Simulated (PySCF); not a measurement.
## Electronic structure of C6H18InP (In(PH3)Et3) in real space

```tsv
atom	x (Å)	y (Å)	z (Å)
In	-0.0025	-0.0266	-0.7131
P	-0.0134	0.0546	2.1706
H	-1.0488	0.7604	2.8411
H	1.0700	0.6242	2.8927
H	-0.1092	-1.1425	2.9309
C	2.1884	-0.0365	-0.8597
C	2.8528	-1.2134	-0.1560
H	2.5633	0.9215	-0.4613
H	2.4495	-0.0347	-1.9325
H	3.9549	-1.1937	-0.2355
H	2.6180	-1.2372	0.9229
H	2.5187	-2.1801	-0.5671
C	-1.0884	1.8759	-0.8848
C	-0.3575	3.0616	-0.2676
H	-2.0838	1.7457	-0.4271
H	-1.2738	2.0559	-1.9581
H	-0.9193	4.0088	-0.3607
H	-0.1674	2.9162	0.8107
H	0.6270	3.2261	-0.7355
C	-1.1164	-1.9172	-0.7975
C	-2.4937	-1.8557	-0.1493
H	-0.4956	-2.6994	-0.3283
H	-1.2033	-2.2044	-1.8595
H	-3.0331	-2.8192	-0.1960
H	-2.4374	-1.5817	0.9191
H	-3.1405	-1.1025	-0.6283
```

Geometry: PBE0-D3(BJ)/def2-SVP; core potentials replace the inner electrons of In.

Method: B3LYP/def2-SVPD, SCF density, gas phase, scalar-relativistic core potentials on the heavy atoms in PySCF.

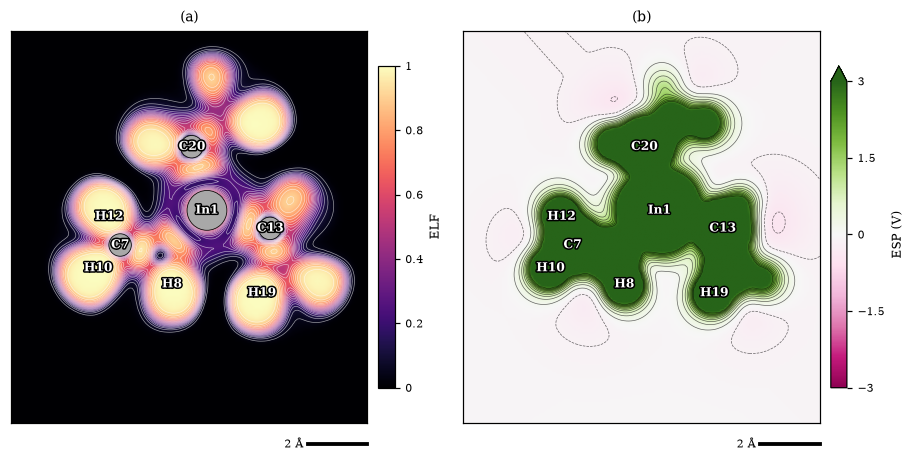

Figure 1. (a) electron localisation function; (b) molecular electrostatic potential on the plane of atoms C13, In1 and C20. Grey discs cover the atomic cores in the ELF map.

Question: Read the bonding off the picture.

Answer: Atoms in the plane: In, C and H. C–In (2.20 Å): the ELF peaks at about 0.90 in the valence shell of C, 0.7 Å from its nucleus, and drops to about 0.15 between the two atoms. C–H (1.11 Å): the ELF climbs to about 1 towards the hydrogen, as it does in any bond to H: a covalent bond by its length. In this plane, outside the dense part of the molecule, the potential is most negative (−0.5 V) near H15, which lies off the plane.

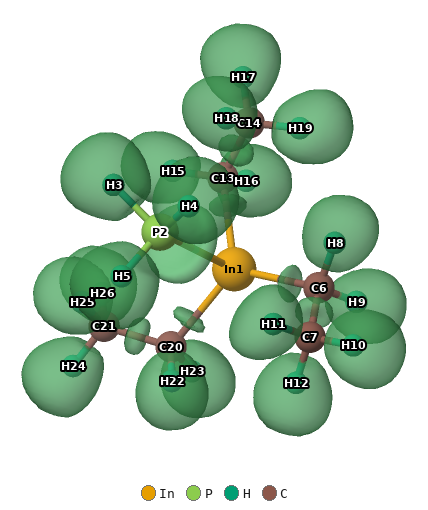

Figure 2. Isosurface of the electron localisation function at 0.85 (green), seen at a tilt. Only the valence region is drawn (cores and ρ < 0.01 e/Å³ removed).

Question: What do the ELF domains correspond to?

Answer: The surface consists of three regions between bonded C–C atoms (shared pairs), 18 regions around hydrogen nuclei, three lobes of the valence shell of C pointing towards In (polar bonds) and one lobe of the valence shell of P pointing towards In (polar bonds). Profiles from the grid: C–C (1.52 Å): the ELF peaks at about 0.95 between the atoms; a shared electron pair.

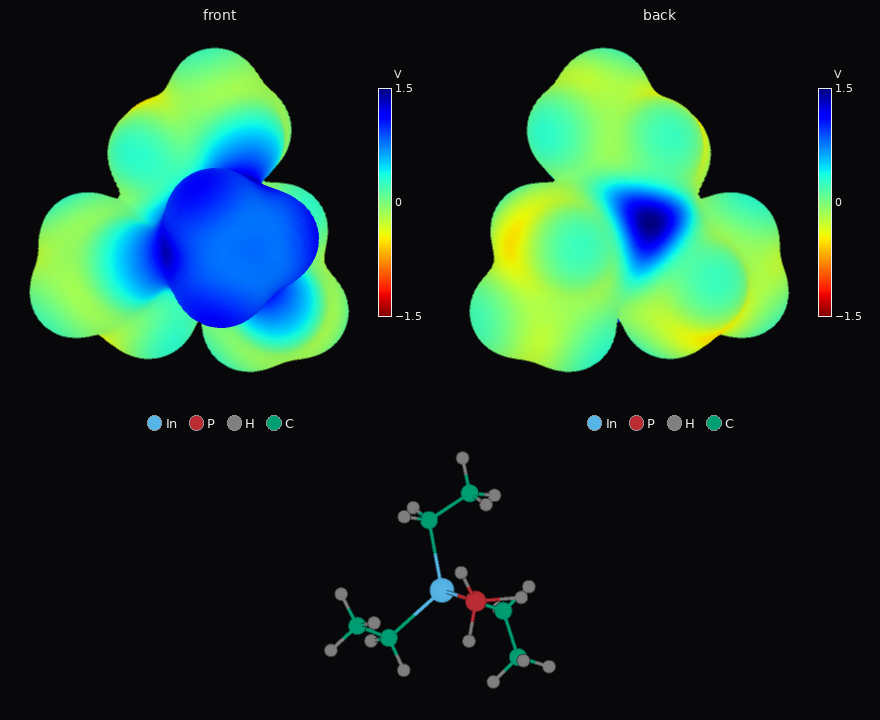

Figure 3. The molecular electrostatic potential painted on the density surface at 0.002 e/bohr³, seen from the front and from behind; red is negative and blue positive. The bare structure is drawn below in the same view.

Question: Which sites attract a positive test charge, and which a negative one?

Answer: A positive charge is drawn to the negative regions and a negative charge to the positive ones. The most negative region (about −0.5 V) lies over C6, C13 and C20, the most positive (about +1.4 V) over In1 and P2.

The TDDFT B3LYP/def2-SVPD run behind this (26 atoms in its input) took 2.9 min on one thread of Arm Neoverse V1, with a peak memory of 1.5 GiB. The host was shared with other jobs, which can slow a run.
